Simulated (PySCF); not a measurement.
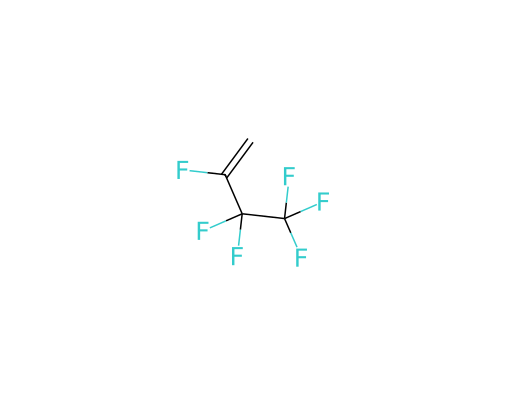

The computed structure is the end point of a PBE0-D3(BJ)/def2-SVP optimisation. No frequency run is at hand to confirm it as a minimum. Level of theory: PBE0/def2-SVPD, gas phase (PySCF 2.14.0). Excitations: vertical, linear response.

Predict the main results.

The species is C₄H₂F₆ (`C=C(F)C(F)(F)C(F)(F)F`).
- dipole moment: 2.23 D
- HOMO energy (Kohn–Sham orbital): −8.65 eV
- LUMO energy (Kohn–Sham orbital): −1.02 eV
- HOMO–LUMO gap: 7.63 eV
- mean static polarisability: 53.6 bohr³
- lowest vertical singlet excitation: 7.36 eV
- its oscillator strength: 0.364

Time and hardware: the TDDFT PBE0/def2-SVPD run behind this (12 atoms in its input) took 2.2 min (wall time) on one thread (processor not recorded).
